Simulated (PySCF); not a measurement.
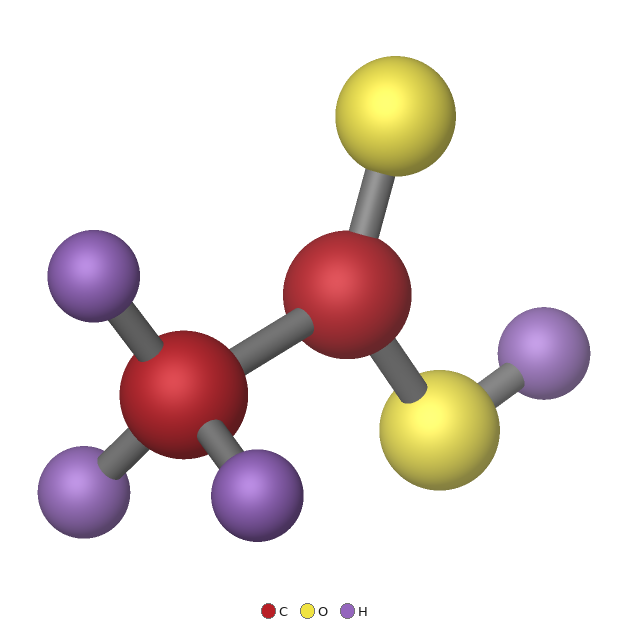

Ball-and-stick drawing of a structure.

The computed structure is the end point of a PBE0-D3(BJ)/def2-SVP optimisation. No frequency run is at hand to confirm it as a minimum.

Describe the molecule.

The molecule is C2H4O2. As SMILES it reads `CC(=O)O`. It has no ring. Among its groups: carboxylic acid. Coordination: 1 C tetrahedral; 1 C trigonal planar; 1 O bent.

Time and hardware: the PBE0-D3(BJ)/def2-SVP geometry optimisation behind this (8 atoms in its input) took 9.2 s of wall time on one thread of Arm Neoverse V1, with a peak memory of 0.31 GiB. The host was shared, so the time is rough.
